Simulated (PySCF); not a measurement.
**C3H5Ga (SMILES C#C[CH2][GaH2]): density, localisation and related maps**

```yaml
atoms:
  - { symbol: C, position_ang: [-2.1846, 0.0549, -0.0541] }
  - { symbol: C, position_ang: [-1.0834, -0.3880, 0.1257] }
  - { symbol: C, position_ang: [0.2721, -0.8446, 0.3226] }
  - { symbol: Ga, position_ang: [1.4430, 0.7737, -0.1459] }
  - { symbol: H, position_ang: [-3.1751, 0.3727, -0.1931] }
  - { symbol: H, position_ang: [0.4203, -1.1648, 1.3617] }
  - { symbol: H, position_ang: [0.4856, -1.7018, -0.3284] }
  - { symbol: H, position_ang: [3.0334, 0.7689, -0.0720] }
  - { symbol: H, position_ang: [0.8023, 2.1350, -0.6144] }
```

Geometry: GFN2-xTB.

Level of theory: CAM-B3LYP/def2-SVPD, SCF density, gas phase in PySCF.

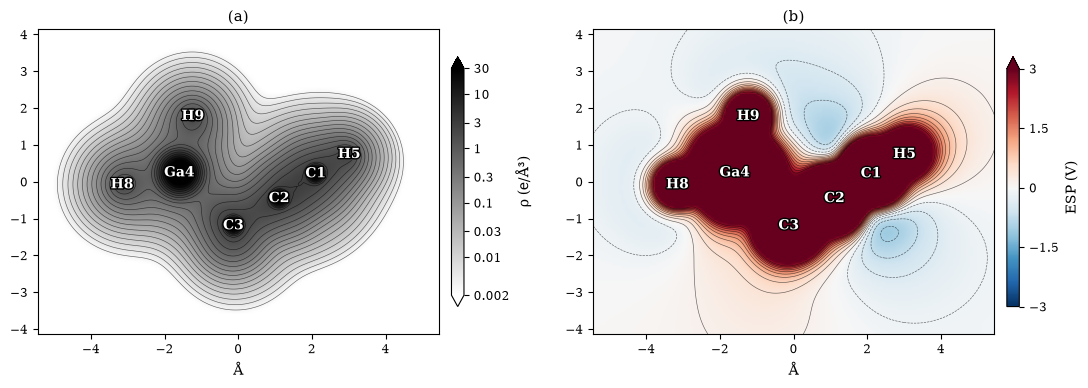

Figure 1. (a) electron density; (b) electrostatic potential on the plane of atoms C3, Ga4 and H9.

> What do the fields say about this system?

Atoms in the plane: C, Ga and H.
C–C (1.20 Å): the density is about 2.7 e/Å³ at the midpoint.
C–Ga (2.05 Å): ρ is about 0.69 e/Å³ halfway.
C–H (1.05 Å): the density is about 2.1 e/Å³ at the midpoint.
Ga–H (1.58 Å): ρ at the midpoint is about 0.95 e/Å³.
In this plane, outside the dense part of the molecule, the potential is most negative (−1.1 V) near C1.

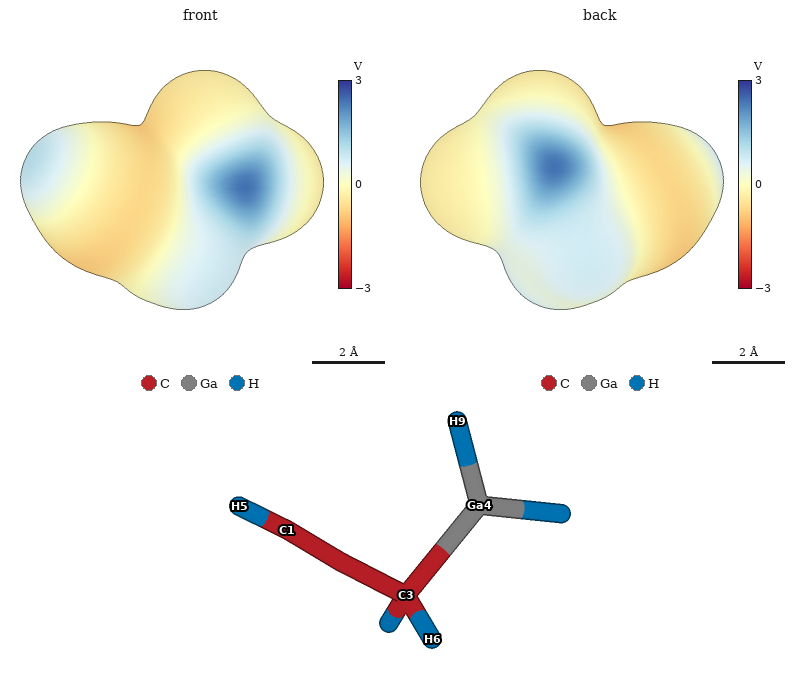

Figure 2. The molecular electrostatic potential painted on the density surface at 0.001 e/bohr³, seen from the front and from behind; the colour scale runs from red (negative) to blue (positive). The bare structure is drawn below in the same view.

> Describe the electrostatic potential map.

The most negative region (about −0.8 V) lies over C1 and C2, the most positive (about +2.3 V) over Ga4.

> What dipole moment does the calculation give?

Its dipole moment is 0.80 D.

The TDDFT CAM-B3LYP/def2-SVPD run behind this (9 atoms in its input) took 30 s of wall time on one thread of Arm Neoverse N1, with a peak memory of 0.55 GiB. The host was shared, so the time is rough.
